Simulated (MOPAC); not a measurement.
# Si$_{2}$H$_{3}$F$_{3}$: frequency calculation (part 1 of 2)

- system: Si$_{2}$H$_{3}$F$_{3}$, SMILES F[SiH2][SiH](F)F
- method: MNDOD, closed shell (MOPAC 23.2.5)

The geometry was optimised with MNDOD.

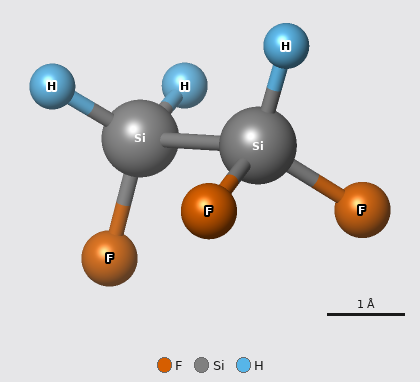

*The input geometry (ball-and-stick view, seen at a tilt).*

Bond lengths as drawn: F–Si 1.69 Å, H–Si 1.42 Å and Si–Si 2.30 Å.

### Summary

- outcome: converged
- heat of formation: −267.12 kcal/mol
- basis functions: 33
- zero-point energy: 0.036988 hartree
- wavenumbers, lowest and highest: 43 and 2383 cm⁻¹
- hardware: 1 thread of Intel Xeon @ 2.90GHz (Ice Lake), 64 GiB of memory available, shared host
- peak memory: 0.089 GiB

MOPAC's energies along a path are heats of formation.

### The input (f3h3si2.mop)
```
mndod thermo(200,600,200) force aux(precision=9) threads=1
F3H3Si2, MNDOD

F     -1.797929 +1    -0.063864 +1     1.461545 +1
Si    -0.215136 +1     0.393081 +1     1.103936 +1
Si     0.312381 +1    -0.322307 +1    -1.019560 +1
F      0.136349 +1    -1.995984 +1    -1.118978 +1
F     -0.766337 +1     0.343012 +1    -2.131218 +1
H     -0.096094 +1     1.805067 +1     1.146874 +1
H      0.682988 +1    -0.210908 +1     2.019513 +1
H      1.641171 +1     0.040816 +1    -1.365419 +1
```

Launch command:
```bash
mopac f3h3si2.mop
```

### The program's output
```
MOPAC v23.2.5
MNDOD CALCULATION RESULTS

 *  MNDOD      - The MNDOD Hamiltonian to be used
 *  FORCE      - FORCE CALCULATION SPECIFIED
 *  THREADS=1  - MULTI-THREADING NOT USED
 *  AUX        - OUTPUT AUXILIARY INFORMATION
 *  THERMO     - THERMODYNAMIC QUANTITIES TO BE CALCULATED
mndod thermo(200,600,200) force aux(precision=9) threads=1
 F3H3Si2, MNDOD

   ATOM   CHEMICAL          X               Y               Z
  NUMBER   SYMBOL      (ANGSTROMS)     (ANGSTROMS)     (ANGSTROMS)

     1       F         -1.79792900  *  -0.06386400  *   1.46154500  *
     2      Si         -0.21513600  *   0.39308100  *   1.10393600  *
     3      Si          0.31238100  *  -0.32230700  *  -1.01956000  *
     4       F          0.13634900  *  -1.99598400  *  -1.11897800  *
     5       F         -0.76633700  *   0.34301200  *  -2.13121800  *
     6       H         -0.09609400  *   1.80506700  *   1.14687400  *
     7       H          0.68298800  *  -0.21090800  *   2.01951300  *
     8       H          1.64117100  *   0.04081600  *  -1.36541900  *

          CARTESIAN COORDINATES

    NO.       ATOM           X           Y           Z

     1         F         -1.7979     -0.0639      1.4615
     2        Si         -0.2151      0.3931      1.1039
     3        Si          0.3124     -0.3223     -1.0196
     4         F          0.1363     -1.9960     -1.1190
     5         F         -0.7663      0.3430     -2.1312
     6         H         -0.0961      1.8051      1.1469
     7         H          0.6830     -0.2109      2.0195
     8         H          1.6412      0.0408     -1.3654

           Empirical Formula: H3 F3 Si2  =     8 atoms

      MOLECULAR POINT GROUP   :   Cs

      RHF CALCULATION, NO. OF DOUBLY OCCUPIED LEVELS = 16

          HEAT OF FORMATION =    -267.118236 KCALS/MOLE

          CARTESIAN COORDINATE DERIVATIVES

   NUMBER  ATOM         X            Y            Z

     1       F      0.002376    -0.000589    -0.003233
     2      Si     -0.002510    -0.001717     0.003092
     3      Si     -0.002426     0.000312     0.000246
     4       F      0.002627    -0.000290    -0.000721
     5       F      0.002483    -0.001172     0.000532
     6       H      0.001414    -0.000146    -0.001086
     7       H     -0.001857     0.001865     0.002373
     8       H     -0.002106     0.001739    -0.001202

 DIPOLE           X         Y         Z       TOTAL
 POINT-CHG.     0.952    -1.231    -0.000     1.556
 HYBRID         0.085     0.115     0.000     0.143
 SUM            1.037    -1.116    -0.000     1.523

          GRADIENT NORM =   0.00902

          MOLECULAR WEIGHT =  116.19

          ROTATIONAL CONSTANTS IN CM(-1)

          A =    0.14256115   B =    0.05842880   C =    0.05358023

           PRINCIPAL MOMENTS OF INERTIA IN UNITS OF 10**(-40)*GRAM-CM**2

          A =      196.3648   B =      479.1129   C =      522.4687

          ORIENTATION OF MOLECULE IN FORCE CALCULATION

    NO.       ATOM         X         Y         Z

     1          F      -1.6697   -1.5108   -0.0001
     2         Si       0.0161   -1.5108   -0.0001
     3         Si       0.7679    0.6650   -0.0001
     4          F       0.1701    1.4762   -1.3516
     5          F       0.1713    1.4758    1.3522
     6          H       0.5015   -2.1558    1.1652
     7          H       0.5014   -2.1557   -1.1656
     8          H       2.1873    0.7148   -0.0008

    FIRST DERIVATIVES WILL BE USED IN THE CALCULATION OF SECOND DERIVATIVES

          ESTIMATED TIME TO COMPLETE CALCULATION =        0.38 SECONDS

    FOR POINT-GROUP Cs   THERE ARE   2 UNIQUE SYMMETRY FUNCTIONS.

 STEP:   1 TIME =     0.01 SECS, INTEGRAL =      0.01 TIME LEFT: 172799.98
 STEP:   2 TIME =     0.01 SECS, INTEGRAL =      0.02 TIME LEFT: 172799.98
 STEP:   3 TIME =     0.01 SECS, INTEGRAL =      0.02 TIME LEFT: 172799.97
 STEP:   4 TIME =     0.00 SECS, INTEGRAL =      0.03 TIME LEFT: 172799.96
 STEP:   5 TIME =     0.01 SECS, INTEGRAL =      0.04 TIME LEFT: 172799.96
 STEP:   6 TIME =     0.01 SECS, INTEGRAL =      0.04 TIME LEFT: 172799.95
 STEP:   7 TIME =     0.01 SECS, INTEGRAL =      0.05 TIME LEFT: 172799.94
 STEP:   8 TIME =     0.01 SECS, INTEGRAL =      0.06 TIME LEFT: 172799.93
 STEP:   9 TIME =     0.00 SECS, INTEGRAL =      0.06 TIME LEFT: 172799.93
 STEP:  10 TIME =     0.01 SECS, INTEGRAL =      0.07 TIME LEFT: 172799.92
 STEP:  11 TIME =     0.00 SECS, INTEGRAL =      0.07 TIME LEFT: 172799.92
 STEP:  12 TIME =     0.00 SECS, INTEGRAL =      0.08 TIME LEFT: 172799.91
 STEP:  13                       INTEGRAL =      0.08 TIME LEFT: 172799.91
 STEP:  14                       INTEGRAL =      0.08 TIME LEFT: 172799.91
 STEP:  15                       INTEGRAL =      0.08 TIME LEFT: 172799.91
 STEP:  16 TIME =     0.01 SECS, INTEGRAL =      0.09 TIME LEFT: 172799.91
 STEP:  17 TIME =     0.01 SECS, INTEGRAL =      0.09 TIME LEFT: 172799.90
 STEP:  18 TIME =     0.01 SECS, INTEGRAL =      0.10 TIME LEFT: 172799.89
 STEP:  19                       INTEGRAL =      0.10 TIME LEFT: 172799.89
 STEP:  20                       INTEGRAL =      0.10 TIME LEFT: 172799.89
 STEP:  21                       INTEGRAL =      0.10 TIME LEFT: 172799.89
 STEP:  22 TIME =     0.01 SECS, INTEGRAL =      0.11 TIME LEFT: 172799.88
 STEP:  23 TIME =     0.01 SECS, INTEGRAL =      0.12 TIME LEFT: 172799.88
 STEP:  24 TIME =     0.00 SECS, INTEGRAL =      0.12 TIME LEFT: 172799.87

(To convert to Hartree/Bohr^2, multiply by (10^(-21) x N x a0^2)/(4.184 x 627.51) =  0.0642)

           FORCE MATRIX IN MILLIDYNES/ANGSTROM

                  F  1      Si  2      Si  3       F  4       F  5       H  6
 ------------------------------------------------------------------------------
     F    1   6.915354
    Si    2   6.277409  10.146288
    Si    3   0.286883   1.891090  11.742790
     F    4   0.043339   0.275966   6.196071   6.823917
     F    5   0.043347   0.275917   6.195843   0.418901   6.823917
     H    6   0.350262   3.055296   0.131262   0.085050   0.028616   3.306787
     H    7   0.350164   3.055157   0.131057   0.028575   0.085000   0.267672
     H    8   0.081407   0.128170   2.997802   0.352788   0.352842   0.022474

                  H  7       H  8
 ------------------------------
     H    7   3.306787
     H    8   0.022503   3.278058

          HEAT OF FORMATION =    -267.118236 KCALS/MOLE

          ZERO POINT ENERGY      23.210 KCAL/MOL

           NORMAL COORDINATE ANALYSIS (Total motion = 1 Angstrom)

   Root No.       1         2         3         4         5         6         7         8

                 1 A"      1 A'      2 A"      2 A'      3 A'      4 A'      3 A"      4 A"

                  43.2      97.6     115.1     244.0     307.3     455.3     489.7     752.8

           1    0.0001    0.0557   -0.0000   -0.0331   -0.0403    0.0305   -0.0000    0.0000
           2   -0.0001    0.2554    0.0000   -0.0784   -0.0624    0.0071    0.0000   -0.0000
           3    0.1434    0.0001    0.0068   -0.0000    0.0000   -0.0000   -0.0184    0.0315
           4   -0.0001    0.0598    0.0000   -0.0356   -0.0442    0.0225    0.0000   -0.0000
           5    0.0000   -0.0089   -0.0000    0.1178    0.0419    0.1152   -0.0000    0.0000
           6   -0.0669   -0.0000    0.0700    0.0001    0.0000    0.0000    0.0518   -0.0238
           7    0.0000    0.0323   -0.0001    0.0498    0.1933   -0.0559   -0.0000    0.0000
           8   -0.0000   -0.0110    0.0000    0.0630   -0.0235   -0.1016    0.0000   -0.0000
           9    0.0062   -0.0000   -0.0738    0.0000   -0.0002   -0.0000   -0.0153    0.0008
          10    0.0947   -0.0951    0.0325    0.0049   -0.0920    0.0061    0.0022    0.0008
          11    0.0249   -0.1142    0.1240   -0.1058    0.0133   -0.0143    0.0144    0.0029
          12   -0.0204   -0.0082   -0.0093   -0.0858    0.1503    0.0388   -0.0068   -0.0021
          13   -0.0947   -0.0951   -0.0324    0.0050   -0.0922    0.0061   -0.0022   -0.0008
          14   -0.0249   -0.1142   -0.1240   -0.1060    0.0134   -0.0143   -0.0144   -0.0029
          15   -0.0203    0.0082   -0.0093    0.0857   -0.1500   -0.0388   -0.0069   -0.0022
          16    0.1435   -0.0259   -0.0412    0.0007   -0.0495    0.0853    0.0166   -0.4189
          17   -0.0838   -0.0726    0.1842    0.1383    0.0330    0.1582   -0.3721   -0.1154
          18   -0.1731   -0.0023    0.1913    0.0013    0.0016    0.0027   -0.1762    0.0892
          19   -0.1438   -0.0259    0.0414    0.0007   -0.0496    0.0853   -0.0169    0.4190
          20    0.0840   -0.0727   -0.1844    0.1383    0.0330    0.1582    0.3723    0.1153
          21   -0.1727    0.0023    0.1911   -0.0012   -0.0015   -0.0028   -0.1758    0.0886
          22    0.0001    0.0211   -0.0000    0.0407    0.1749   -0.0443   -0.0000   -0.0000
          23   -0.0001    0.1909    0.0000    0.1571    0.0920   -0.2889    0.0000    0.0000
          24    0.1036    0.0001   -0.0550    0.0001   -0.0001   -0.0001   -0.0581   -0.0494

   Root No.       9        10        11        12        13        14        15        16

                 5 A'      5 A"      6 A'      7 A'      8 A'      9 A'      6 A"     10 A'

                 835.6     853.1     908.3     959.3    1001.8    1017.8    1025.7    2365.3

           1    0.0028    0.0000   -0.0206   -0.0836    0.1451   -0.0452   -0.0000    0.0004
           2   -0.0031   -0.0000    0.0158    0.0063    0.0052   -0.0005    0.0000   -0.0004
           3    0.0000    0.0018    0.0000    0.0001   -0.0001    0.0000   -0.0024   -0.0000
           4   -0.0068    0.0000   -0.0154    0.0364   -0.0937    0.0458    0.0000    0.0038
           5    0.0060   -0.0000   -0.0286   -0.0111   -0.0256   -0.0186   -0.0000   -0.0054
           6    0.0000    0.0033    0.0000   -0.0001    0.0000   -0.0000    0.0042   -0.0000
           7   -0.0220   -0.0000    0.0175   -0.0590   -0.0165    0.0019    0.0003   -0.0198
           8   -0.0411    0.0000   -0.0118    0.0993    0.0397    0.0005   -0.0002   -0.0010
           9   -0.0000   -0.0187   -0.0000    0.0001    0.0000    0.0000    0.2917    0.0000
          10    0.0211   -0.0260   -0.0102    0.0485    0.0135   -0.0017   -0.0918   -0.0008
          11    0.0043    0.0086    0.0097   -0.0693   -0.0235    0.0002    0.1333    0.0001
          12    0.0144   -0.0106   -0.0190    0.1086    0.0332   -0.0017   -0.2154   -0.0005
          13    0.0211    0.0260   -0.0102    0.0483    0.0135   -0.0018    0.0915   -0.0008
          14    0.0043   -0.0086    0.0097   -0.0692   -0.0235    0.0002   -0.1331    0.0001
          15   -0.0145   -0.0107    0.0190   -0.1088   -0.0333    0.0017   -0.2157    0.0005
          16    0.0013   -0.0385    0.3490    0.2128   -0.0824   -0.2081    0.0406   -0.0631
          17    0.0675   -0.0390    0.2401    0.0156    0.2304    0.2737    0.0099    0.0812
          18    0.0268   -0.0050   -0.0047   -0.0601    0.1381    0.2544    0.0035   -0.1583
          19    0.0012    0.0385    0.3490    0.2129   -0.0828   -0.2085   -0.0407   -0.0629
          20    0.0675    0.0390    0.2400    0.0156    0.2306    0.2740   -0.0099    0.0811
          21   -0.0268   -0.0051    0.0043    0.0597   -0.1378   -0.2537    0.0036    0.1585
          22   -0.0472    0.0007    0.0174   -0.0438   -0.0082    0.0073   -0.0001    0.5932
          23    0.7415   -0.0004   -0.0192    0.0039   -0.0663   -0.0426    0.0000    0.0200
          24    0.0004    0.8073    0.0000    0.0000   -0.0001   -0.0000   -0.0788   -0.0005

   Root No.      17        18

                11 A'      7 A"

                2382.5    2382.9

           1    0.0009   -0.0000
           2   -0.0003    0.0000
           3    0.0000   -0.0007
           4    0.0084   -0.0000
           5   -0.0112    0.0000
           6   -0.0000   -0.0272
           7    0.0080   -0.0000
           8    0.0003   -0.0000
           9   -0.0000   -0.0009
          10    0.0002    0.0001
          11   -0.0002   -0.0000
          12    0.0003    0.0002
          13    0.0003   -0.0001
          14   -0.0002    0.0000
          15   -0.0003    0.0002
          16   -0.1242    0.1679
          17    0.1653   -0.2303
          18   -0.3086    0.3922
          19   -0.1237   -0.1672
          20    0.1650    0.2298
          21    0.3090    0.3927
          22   -0.2330    0.0000
          23   -0.0110   -0.0000
          24    0.0002    0.0014

           MASS-WEIGHTED COORDINATE ANALYSIS (NORMAL COORDINATES)

   Root No.       1         2         3         4         5         6         7         8

                 1 A"      1 A'      2 A"      2 A'      3 A'      4 A'      3 A"      4 A"

                  43.2      97.6     115.1     244.0     307.3     455.3     489.7     752.8

           1    0.0005    0.1592   -0.0000   -0.1171   -0.1109    0.1329   -0.0001    0.0002
           2   -0.0003    0.7302    0.0001   -0.2776   -0.1718    0.0308    0.0001   -0.0001
           3    0.6176    0.0002    0.0287   -0.0001    0.0000   -0.0001   -0.1203    0.2082
           4   -0.0004    0.2078    0.0002   -0.1535   -0.1478    0.1190    0.0003   -0.0002
           5    0.0002   -0.0309   -0.0002    0.5070    0.1403    0.6103   -0.0002    0.0001
           6   -0.3505   -0.0001    0.3590    0.0003    0.0001    0.0001    0.4117   -0.1915
           7    0.0001    0.1124   -0.0003    0.2143    0.6471   -0.2960   -0.0001    0.0000
           8   -0.0000   -0.0383    0.0001    0.2711   -0.0787   -0.5382    0.0000   -0.0000
           9    0.0323   -0.0001   -0.3785    0.0000   -0.0006   -0.0000   -0.1220    0.0066
          10    0.4077   -0.2718    0.1369    0.0174   -0.2533    0.0266    0.0145    0.0052
          11    0.1074   -0.3265    0.5230   -0.3747    0.0367   -0.0624    0.0945    0.0192
          12   -0.0880   -0.0234   -0.0390   -0.3038    0.4137    0.1692   -0.0448   -0.0142
          13   -0.4077   -0.2719   -0.1369    0.0179   -0.2539    0.0265   -0.0145   -0.0052
          14   -0.1073   -0.3264   -0.5230   -0.3752    0.0370   -0.0624   -0.0945   -0.0192
          15   -0.0874    0.0234   -0.0393    0.3036   -0.4131   -0.1691   -0.0448   -0.0142
          16    0.1423   -0.0171   -0.0400    0.0006   -0.0314    0.0856    0.0250   -0.6381
          17   -0.0831   -0.0478    0.1790    0.1128    0.0209    0.1588   -0.5608   -0.1758
          18   -0.1716   -0.0015    0.1860    0.0010    0.0010    0.0027   -0.2656    0.1359
          19   -0.1426   -0.0170    0.0403    0.0006   -0.0314    0.0856   -0.0255    0.6383
          20    0.0833   -0.0479   -0.1792    0.1128    0.0209    0.1588    0.5610    0.1757
          21   -0.1713    0.0015    0.1857   -0.0010   -0.0010   -0.0028   -0.2650    0.1350
          22    0.0001    0.0139   -0.0000    0.0332    0.1109   -0.0445   -0.0001   -0.0001
          23   -0.0001    0.1257    0.0000    0.1281    0.0583   -0.2899    0.0000    0.0000
          24    0.1027    0.0001   -0.0534    0.0001   -0.0001   -0.0001   -0.0876   -0.0753

   Root No.       9        10        11        12        13        14        15        16

                 5 A'      5 A"      6 A'      7 A'      8 A'      9 A'      6 A"     10 A'

                 835.6     853.1     908.3     959.3    1001.8    1017.8    1025.7    2365.3
```

Cost: the MOPAC run behind this (8 atoms in its input) took 0.18 s of wall time on one thread of Intel Xeon Platinum 8375C (Ice Lake). The machine was shared with other jobs.
